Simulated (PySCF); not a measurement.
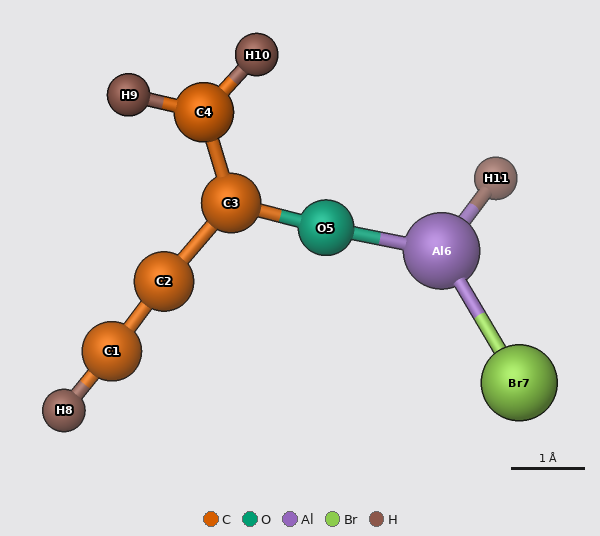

The structure as given in the input (ball-and-stick view, seen on its broad side; atoms are numbered from 1 in the order of the input). Sticks mark near contacts. Bond lengths as drawn: Al–Br 2.25 Å, Al–H 1.51 Å, Al–O 1.64 Å, C–C 1.20 to 1.42 Å, C–H 1.05 to 1.08 Å and C–O 1.36 Å.

Excited-state calculation of C4H4AlBrO

- system: C4H4AlBrO
- method: TDDFT CAM-B3LYP/def2-SVPD, vertical, gas phase, core orbitals frozen in the response (PySCF 2.14.0)

The geometry comes from this level: GFN2-xTB. It belongs to a series of runs on one base structure; here: H on C replaced by ethynyl.

Input file:
```
{"job": {"kind": "uv", "xc": "CAM-B3LYP", "basis": "def2-SVPD", "nstates": 8, "ntriplets": 3}, "charge": 0, "multiplicity": 1}
C     -1.661883    -0.418832     2.095633
C     -1.209280    -0.275901     0.993048
C     -0.585739    -0.105932    -0.272318
C     -1.271972    -0.030963    -1.408953
O      0.773464    -0.022485    -0.237562
Al     2.416860     0.023414    -0.283953
Br     3.663470     1.173591     1.187977
H     -2.096295    -0.542230     3.042878
H     -2.343825    -0.096139    -1.408081
H     -0.767751     0.096380    -2.351021
H      3.088376    -0.758309    -1.383612
```

The first line tells a small driver script what to run in PySCF; the rest is the geometry in Å.

Launch command:
```bash
OMP_NUM_THREADS=1 python <driver script> task.json out
```

Log:
```
coarse grid: 49472 points
cycle   1  E = -3046.0164321134  dE = -4.841e-02  |g| = 7.263e-01  |ddm| = 1.210e+01
cycle   2  E = -3045.9717281426  dE =  4.470e-02  |g| = 9.203e-01  |ddm| = 3.324e+00
cycle   3  E = -3046.1239488383  dE = -1.522e-01  |g| = 1.115e-01  |ddm| = 1.122e+00
cycle   4  E = -3046.1262899440  dE = -2.341e-03  |g| = 4.412e-02  |ddm| = 3.082e-01
cycle   5  E = -3046.1267441627  dE = -4.542e-04  |g| = 1.446e-02  |ddm| = 1.352e-01
cycle   6  E = -3046.1267897052  dE = -4.554e-05  |g| = 4.810e-03  |ddm| = 4.639e-02
cycle   7  E = -3046.1267947291  dE = -5.024e-06  |g| = 1.668e-03  |ddm| = 9.144e-03
final grid: 102496 points
cycle   8  E = -3046.1268062770  dE =  9.476e-07  |g| = 2.677e-03  |ddm| = 9.037e-03
cycle   9  E = -3046.1268031390  dE =  3.138e-06  |g| = 4.472e-03  |ddm| = 1.108e-02
cycle  10  E = -3046.1268080456  dE = -4.907e-06  |g| = 1.519e-04  |ddm| = 7.009e-03
cycle  11  E = -3046.1268080519  dE = -6.275e-09  |g| = 4.515e-05  |ddm| = 3.452e-04
cycle  12  E = -3046.1268080525  dE = -6.121e-10  |g| = 1.636e-05  |ddm| = 1.178e-04
```

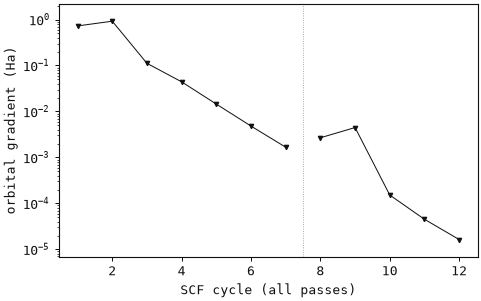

Convergence of the self-consistent field: orbital gradient against the SCF cycle. The dotted line marks the change from a coarse to the final integration grid. The first 7 cycles use a coarse grid, the final grid takes over at cycle 8, and the field converges after 12 cycles in all.

```
converged SCF energy = -3046.1268080525

Static polarisability (au): isotropic 96.418, principal 69.974 104.376 114.904

Singlet excitations
state   eV       nm        f      main configurations
  1   5.4919    225.8   0.18711   H->L 0.88
  2   5.8144    213.2   0.00056   H-1->L+2 0.28, H-1->L 0.24, H->L+1 0.09
  3   5.9140    209.6   0.07819   H->L+1 0.48, H->L+2 0.23
  4   5.9473    208.5   0.03658   H->L+2 0.38, H-1->L 0.08
  5   6.2221    199.3   0.00395   H->L+1 0.22, H->L+2 0.16, H->L+3 0.15
  6   6.4216    193.1   0.00263   H-2->L 0.68, H-1->L 0.11
  7   6.7892    182.6   0.00127   H-4->L 0.40, H-5->L 0.12
  8   6.8833    180.1   0.14815   H-3->L 0.29, H-4->L+2 0.14, H->L+3 0.09

Triplet excitations (Tamm-Dancoff, eV): 3.4357 5.3593 5.3918
```

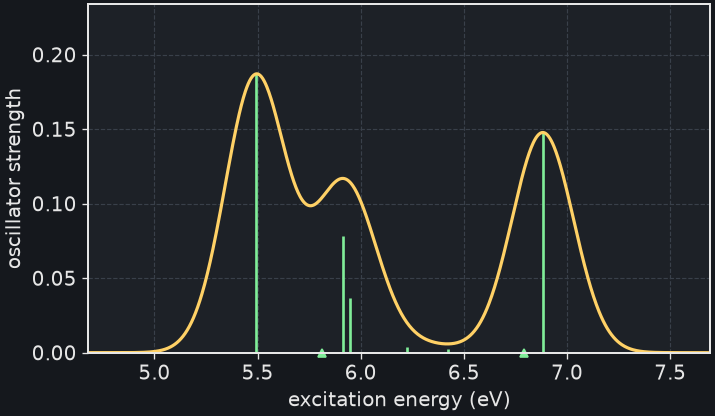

Computed excitations as sticks (degenerate states added up, dark ones marked on the axis), with a Gaussian envelope of 0.35 eV full width at half maximum, scaled to the tallest. Of the 8 states the lowest lies at 5.49 eV (f = 0.187); the strongest line is at 5.49 eV, or 226 nm (f = 0.187).

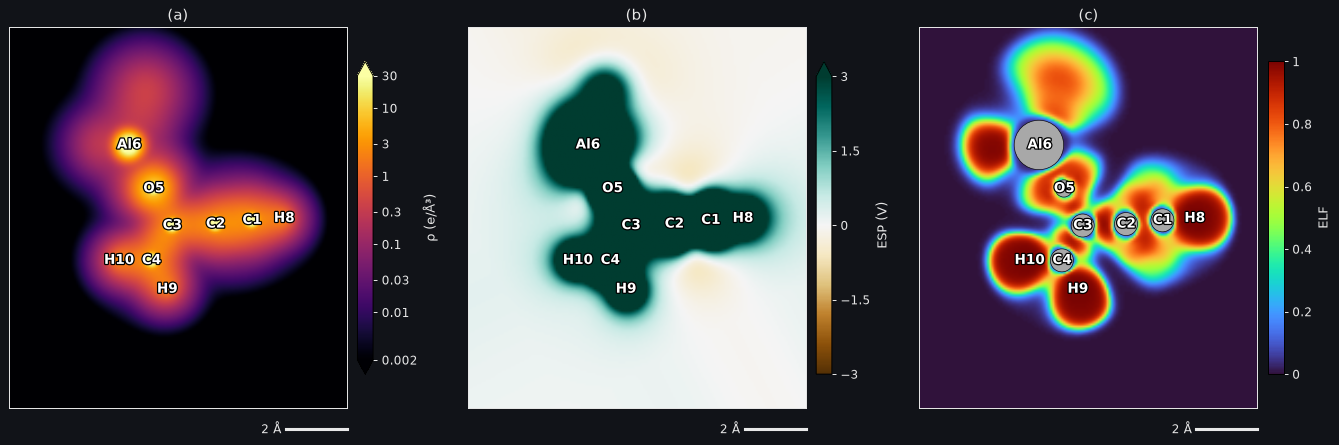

(a) total electron density; (b) molecular electrostatic potential; (c) electron localisation function on the plane of atoms C3, C4 and H10. Grey discs, where drawn, cover atomic cores. C–C (1.20 Å): ρ is about 2.7 e/Å³ halfway; the ELF peaks at about 0.85 between the atoms; a double or triple bond. C–O (1.36 Å): ρ at the midpoint is about 2.3 e/Å³, with its minimum of 1.8 e/Å³ about 0.5 Å from C; the ELF peaks at about 0.90 between the atoms, which marks a shared but strongly polarised pair. Al–O (1.64 Å): ρ at the midpoint is about 0.85 e/Å³; the ELF peaks at about 0.85 in the valence shell of O, 0.6 Å from its nucleus, and is about 0.25 at the midpoint. C–H (1.05 Å): ρ at the midpoint is about 2.1 e/Å³; the ELF climbs to about 1 towards the hydrogen, as it does in any bond to H; a covalent bond by its length. C–C (1.33 Å): ρ is about 2.3 e/Å³ halfway; the ELF peaks at about 0.95 between the atoms; a double or triple bond.

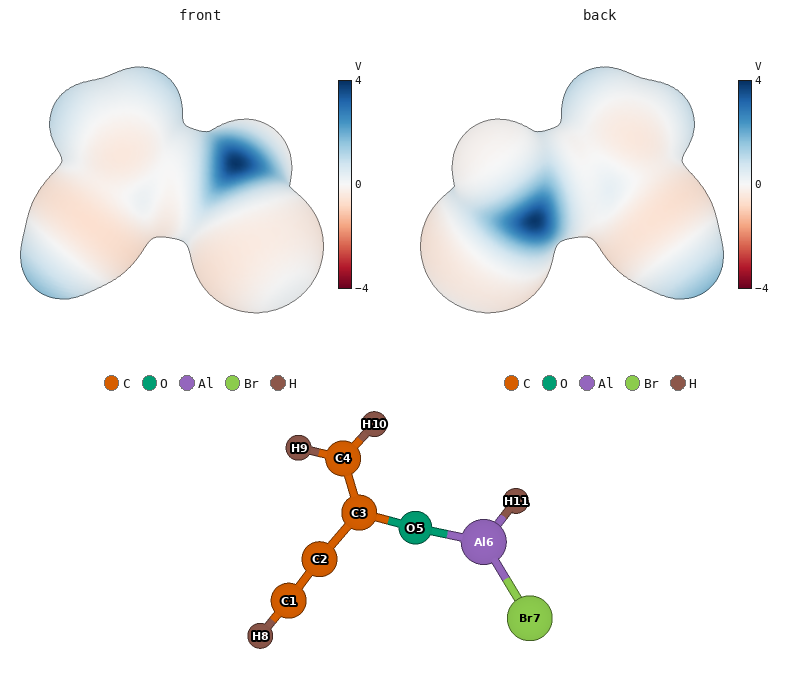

The molecular electrostatic potential painted on the density surface at 0.002 e/bohr³, seen face on and from behind; red is negative and blue positive. The bare structure is drawn below in the same view. Its dipole moment is 1.24 D.

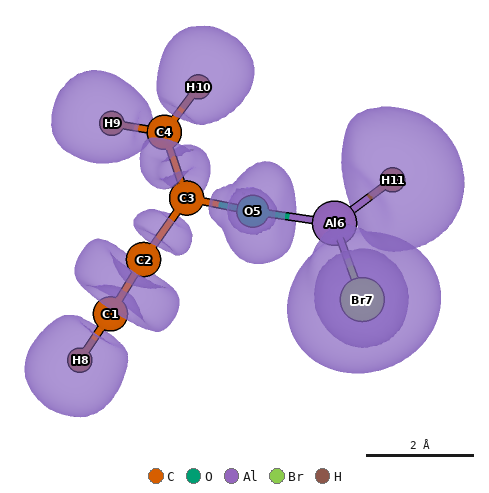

Isosurface of the ELF at 0.75 (purple), seen at a tilt. Only the valence region is drawn (cores and ρ < 0.01 e/Å³ removed). Values along some short contacts: C–C (1.20 Å): the ELF peaks at about 0.85 between the atoms (a multiple bond by its length, whose ELF region spreads away from the axis). C–O (1.36 Å): the ELF peaks at about 0.90 between the atoms (a polar covalent bond).

Summary:

```csv
quantity,value
outcome,converged
total energy,−3046.126808 hartree
HOMO,−8.29 eV
LUMO,−0.25 eV
dipole moment,1.24 D
mean polarisability,96.42 a.u.
lowest singlet excitation,5.49 eV
hardware,"1 CPU thread, shared host"
wall time,90 s
peak memory,0.92 GiB
```

Notes:

Spin–orbit coupling is left out, which matters for the heavy atoms.

Hardware used: one thread of Arm Neoverse N1. The machine was shared with other jobs.
